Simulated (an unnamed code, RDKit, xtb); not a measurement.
# C5H9NSSi: which of the isomers drawn lies lowest?, part 2 of 2

A sample of isomers of C5H9NSSi is drawn. Aim: find which of them has the lowest free energy at 298.15 K, then its properties. The sample is small against all isomers, and the most stable one of this formula need not be in it.

xtb, the unnamed code and PySCF; isolated molecules. The steps go on from the part before.

## (9) Last filter: a higher level

Each finalist gets a single point at CCSD(T)/def2-SVP + MP2/def2-TZVPP - MP2/def2-SVP.

c676a, CCSD(T)/def2-SVP:

File input.yaml:

```yaml
crystal:
  periodic: [false, false, false]
  atoms:
    - {symbol: C, position_ang: [-1.097737, -0.773007, -0.262940]}
    - {symbol: C, position_ang: [-0.408279, -0.289057, 0.978272]}
    - {symbol: C, position_ang: [0.943882, -0.222745, 1.237541]}
    - {symbol: C, position_ang: [1.253259, 0.353926, 2.508845]}
    - {symbol: C, position_ang: [0.135551, 0.729554, 3.207379]}
    - {symbol: "N", position_ang: [0.244000, 1.280964, -1.901313]}
    - {symbol: S, position_ang: [-1.309939, 0.378995, 2.317207]}
    - {symbol: Si, position_ang: [-1.318073, 0.601381, -1.563352]}
    - {symbol: H, position_ang: [0.768764, 1.697781, -1.136326]}
    - {symbol: H, position_ang: [0.378317, 1.815447, -2.754791]}
    - {symbol: H, position_ang: [-2.349682, 1.554789, -1.036132]}
    - {symbol: H, position_ang: [-1.835572, 0.032585, -2.843788]}
    - {symbol: H, position_ang: [-0.498711, -1.575207, -0.724855]}
    - {symbol: H, position_ang: [-2.086736, -1.202862, -0.030698]}
    - {symbol: H, position_ang: [1.694491, -0.587458, 0.533559]}
    - {symbol: H, position_ang: [2.268502, 0.477745, 2.890210]}
    - {symbol: H, position_ang: [0.074264, 1.181851, 4.196123]}
basis:
  gaussian: {orbitals: def2-SVP}
correlation: {method: ccsd_t, frozen_orbitals: {"N": 1, C: 1, S: 5, Si: 5, H: 0}}
```

On the command line:

```console
dft run input.yaml --threads 4 --pin off --max-ram 7830MiB --events-out events.jsonl --progress --plain --runs-dir runs
```

The log of the run, cut to the lines that bear on the results:

```text
Warning: RAYON_NUM_THREADS=4 ignored (pool sized by the plan → 4); use --threads N
Functional definition: HF
  name "HF"
[...]
1667 factors; integrals over basis functions are off by at most 1.4e-3 eV
[...]
mean field -25445.43800451 eV, -935.1025991284 hartree, gradient 1.9e-6 eV, S^2 0.000000; 0 other end points of the search recorded, 0 dependent functions left out; unrestricted orbitals would lower it
16 core orbitals not correlated: weight in the atoms' cores, before any rotation towards them, 1.000 or more for the frozen orbitals, at most 0.000 for the correlated occupied ones
reference -25445.43800451 eV, -935.1025991284 hartree; 22, 22 occupied and 127, 127 virtual orbitals, 1667 factors
second order -29.14192625 eV of doubles, -0.00000000 eV of singles
cycle   1  -29.92005733 eV  change   -7.8e-1 eV  update   1.3e-1
[...]
cycle  10  -30.95318770 eV  change    2.8e-5 eV  update   2.2e-5
perturbative correction -1.21616806 eV, -0.0446933518 hartree
Total energy: -25477.60736026 eV, -936.2848011471 hartree
```

Run time: 62 s. Hardware: 4 threads of Arm Neoverse V1, shared host; peak memory 1.8 GiB.

## (10) c676a at MP2/def2-TZVPP

Edit input.yaml of step 9 so:

```diff
@@ -21,3 +21,6 @@
 basis:
-  gaussian: {orbitals: def2-SVP}
-correlation: {method: ccsd_t, frozen_orbitals: {"N": 1, C: 1, S: 5, Si: 5, H: 0}}
+  gaussian:
+    orbitals: def2-TZVPP
+correlation:
+  method: mp2
+  frozen_orbitals: {"N": 1, C: 1, S: 5, Si: 5, H: 0}
```

On the command line:

```console
dft run input.yaml --threads 4 --pin off --max-ram 7830MiB --events-out events.jsonl --progress --plain --runs-dir runs
```

The log of the run:

```text
Warning: RAYON_NUM_THREADS=4 ignored (pool sized by the plan → 4); use --threads N
[... 2 set-up lines as earlier in the session ...]
  exchange = exact_x
  correlation = 0
2330 factors; integrals over basis functions are off by at most 1.0e-3 eV
mean field evaluation 1: about -25452.4716 eV, gradient 5.0e1 eV
mean field evaluation 2: about -25452.9786 eV, gradient 5.0e1 eV
mean field evaluation 4: about -25459.5698 eV, gradient 6.1e0 eV
mean field evaluation 8: about -25459.7223 eV, gradient 5.3e-1 eV
mean field evaluation 16: about -25459.7249 eV, gradient 8.1e-6 eV
mean field -25459.72492180 eV, -935.6276336547 hartree, gradient 8.1e-6 eV, S^2 0.000000; 0 other end points of the search recorded, 0 dependent functions left out; unrestricted orbitals would lower it
16 core orbitals not correlated: weight in the atoms' cores, before any rotation towards them, 1.000 or more for the frozen orbitals, at most 0.000 for the correlated occupied ones
reference -25459.72492180 eV, -935.6276336547 hartree; 22, 22 occupied and 358, 358 virtual orbitals, 2330 factors
second order -36.06509484 eV of doubles, -0.00000000 eV of singles
Total energy: -25495.79001664 eV, -936.9530014443 hartree
```

Wall time 17 s (4 threads of Arm Neoverse V1, shared host); peak memory 1.7 GiB.

## (11) c046a at CCSD(T)/def2-SVP

File input.yaml:

```yaml
crystal:
  periodic: [false, false, false]
  atoms:
    - symbol: C
      position_ang: [0.782466, 1.478699, -2.736934]
    - symbol: C
      position_ang: [0.149893, 0.479680, -1.807642]
    - symbol: C
      position_ang: [-0.496755, -0.657584, -2.215202]
    - symbol: C
      position_ang: [-0.480675, -0.411602, 0.277839]
    - symbol: C
      position_ang: [0.157373, 0.619316, -0.376537]
    - symbol: "N"
      position_ang: [-0.657526, -0.598980, 1.641330]
    - symbol: S
      position_ang: [-1.106727, -1.581060, -0.867158]
    - symbol: Si
      position_ang: [-0.066919, 0.445099, 2.921649]
    - symbol: H
      position_ang: [0.335042, 2.479771, -2.612946]
    - symbol: H
      position_ang: [0.660746, 1.183103, -3.789445]
    - symbol: H
      position_ang: [1.862837, 1.582421, -2.537614]
    - symbol: H
      position_ang: [-0.657639, -1.015707, -3.230648]
    - symbol: H
      position_ang: [-1.183325, -1.425640, 1.901518]
    - symbol: H
      position_ang: [-0.515129, -0.200720, 4.185209]
    - symbol: H
      position_ang: [1.420441, 0.559301, 2.893317]
    - symbol: H
      position_ang: [-0.631966, 1.822083, 2.815298]
    - symbol: H
      position_ang: [0.622527, 1.462509, 0.138461]
basis:
  gaussian: {orbitals: def2-SVP}
correlation: {method: ccsd_t, frozen_orbitals: {"N": 1, C: 1, S: 5, Si: 5, H: 0}}
```

On the command line:

```console
dft run input.yaml --threads 4 --pin off --max-ram 7830MiB --events-out events.jsonl --progress --plain --runs-dir runs
```

The log of the run, cut to the lines that bear on the results:

```text
Warning: RAYON_NUM_THREADS=4 ignored (pool sized by the plan → 4); use --threads N
[... 2 set-up lines as earlier in the session ...]
[...]
1665 factors; integrals over basis functions are off by at most 1.5e-3 eV
[...]
mean field -25445.09995924 eV, -935.0901761939 hartree, gradient 2.1e-6 eV, S^2 0.000000; 0 other end points of the search recorded, 0 dependent functions left out; unrestricted orbitals would lower it
16 core orbitals not correlated: weight in the atoms' cores, before any rotation towards them, 1.000 or more for the frozen orbitals, at most 0.000 for the correlated occupied ones
reference -25445.09995924 eV, -935.0901761939 hartree; 22, 22 occupied and 127, 127 virtual orbitals, 1665 factors
second order -29.03214463 eV of doubles, -0.00000000 eV of singles
cycle   1  -29.83301393 eV  change   -8.0e-1 eV  update   1.4e-1
[...]
cycle  10  -30.90472455 eV  change    2.1e-5 eV  update   2.1e-5
perturbative correction -1.21699021 eV, -0.0447235652 hartree
Total energy: -25477.22167400 eV, -936.2706274384 hartree
```

Wall time 62 s (4 threads of Arm Neoverse V1, shared host); peak memory 1.8 GiB.

For c676a, c046a the log finds that unrestricted Hartree-Fock orbitals lie lower, a sign to watch the closed-shell reference there.

## (12) The ranking

Energies in kcal/mol from c676a; G adds the thermal terms to the CCSD(T)/def2-SVP + MP2/def2-TZVPP - MP2/def2-SVP energy. The columns left of the relaxed level are at the tight-binding geometries.

```
label             SMILES     spin  GFN2-xTB  HF/STO-3G  r2SCAN-D4/def2-SVP  B3LYP/def2-SVP  HF/def2-SVP  MP2/def2-SVP  CCSD(T)/def2-SVP + MP2/def2-TZVPP - MP2/def2-SVP     G  share at equilibrium     T1
c676a    N[SiH2]Cc1cccs1  singlet       0.0        0.0                 0.0             0.0          0.0           0.0                                               0.0   0.0               100.0 %  0.012
c046a  Cc1csc(N[SiH3])c1  singlet     -16.1       -1.0                 9.0             7.2          7.8          10.3                                              13.9  12.2               < 0.1 %  0.013
c095a    [SiH3]SCn1cccc1  singlet     -18.3       11.0                13.5            10.6         10.7          14.5                                              21.3  21.1               < 0.1 %  0.011
```

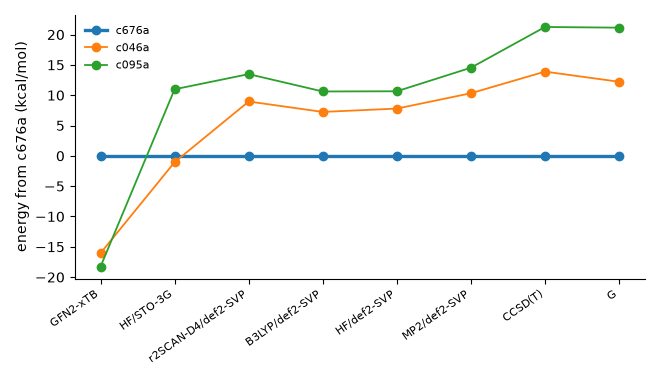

The finalists at each level, measured from c676a.

Lowest found: c676a, `N[SiH2]Cc1cccs1`, a singlet. Some bond lengths: C1–C2 1.500 Å, C2–C3 1.378 Å, C3–C4 1.430 Å, C4–C5 1.371 Å, C2–S7 1.747 Å, C5–S7 1.733 Å, C1–Si8 1.905 Å, N6–Si8 1.737 Å, N6–H9 1.017 Å, N6–H10 1.016 Å, Si8–H11 1.500 Å, Si8–H12 1.494 Å, C1–H13 1.103 Å, C1–H14 1.103 Å, C3–H15 1.092 Å, C4–H16 1.092 Å. Some angles: C1–C2–C3 128.5°, C1–C2–S7 121.4°, C3–C2–S7 110.1°, C2–C1–Si8 112.7°, C2–C3–C4 113.5°, C3–C4–C5 112.8°, C4–C5–S7 111.3°, C2–S7–C5 92.3°, C1–Si8–N6 108.1°, C2–C1–H13 109.4°.

```xyz
17

C    -1.0977   -0.7730   -0.2629
C    -0.4083   -0.2891    0.9783
C     0.9439   -0.2227    1.2375
C     1.2533    0.3539    2.5088
C     0.1356    0.7296    3.2074
N     0.2440    1.2810   -1.9013
S    -1.3099    0.3790    2.3172
Si   -1.3181    0.6014   -1.5634
H     0.7688    1.6978   -1.1363
H     0.3783    1.8154   -2.7548
H    -2.3497    1.5548   -1.0361
H    -1.8356    0.0326   -2.8438
H    -0.4987   -1.5752   -0.7249
H    -2.0867   -1.2029   -0.0307
H     1.6945   -0.5875    0.5336
H     2.2685    0.4777    2.8902
H     0.0743    1.1819    4.1961
```

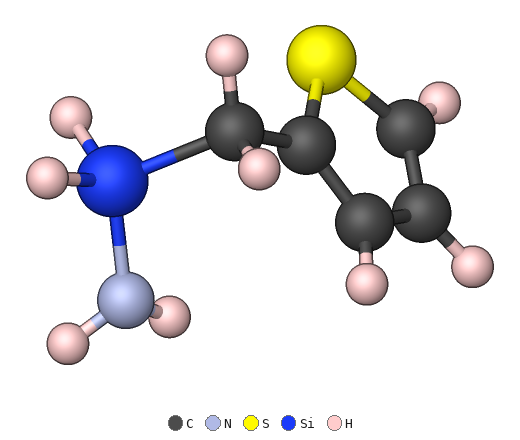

The lowest structure found, seen from a chosen angle (carbon dark grey, nitrogen light blue, sulfur yellow, silicon blue, hydrogen pink).

## (13) Results

The summary covers parts 1 to 2.

| quantity | value |
| --- | --- |
| lowest structure found | N[SiH2]Cc1cccs1, singlet |
| next finalist | Cc1csc(N[SiH3])c1, singlet, 12.2 kcal/mol higher in G |
| share at equilibrium, among the finalists | 100.0 % |
| funnel | 44 starts, 42 minima at GFN2-xTB, 10 screening runs, 4 relaxed, 3 ranked |

What this shows: The lowest structure found is `N[SiH2]Cc1cccs1`. The margin of 12.2 kcal/mol over the next finalist is beyond the usual error of the last level; it says nothing of structures that weren't ranked. r2SCAN-D4/def2-SVP, B3LYP/def2-SVP, HF/def2-SVP and MP2/def2-SVP already put its bonding pattern lowest among the structures in one piece; GFN2-xTB favours the singlet [SiH3]SCn1cccc1; HF/STO-3G favours the singlet CSc1ccn([SiH3])c1 (c721a, not a finalist). 2 minima inside the window were never screened. Lowest found is not proven lowest: the search is finite, and each finalist counts with one conformer. Only 14 drawn patterns were tried, so whole families of isomers are missing, and the result ranks this sample alone.
